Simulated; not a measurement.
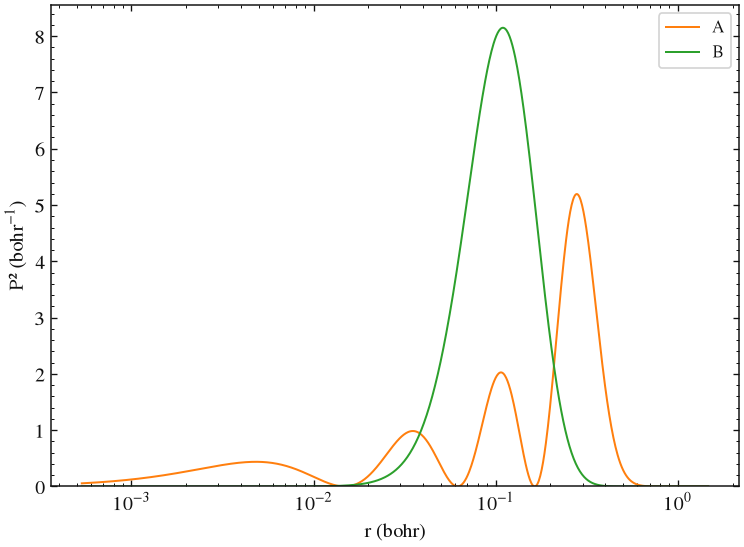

Pu⁵⁷⁺ (Z = 94, 37 electrons) in the configuration [Kr] 4d1 (high spin). Level of theory: scalar-relativistic Kohn-Sham, PBE, spin-polarised, spherical densities, point nucleus. Computed with the in-house radial solver.

The plot shows the radial probability densities P² of 4s up and 3d up.

Which curve belongs to which orbital?

A is 4s up; B is 3d up. 3d up: outer maximum at 0.110 bohr, ⟨r⟩ = 0.132 bohr, 0 nodes, eigenvalue −6914 eV; 4s up: outer maximum at 0.279 bohr, ⟨r⟩ = 0.283 bohr, 3 nodes, eigenvalue −4238 eV.

The run behind this took 0.29 s on one thread of Arm Neoverse N1. The host was shared, so the time is rough.
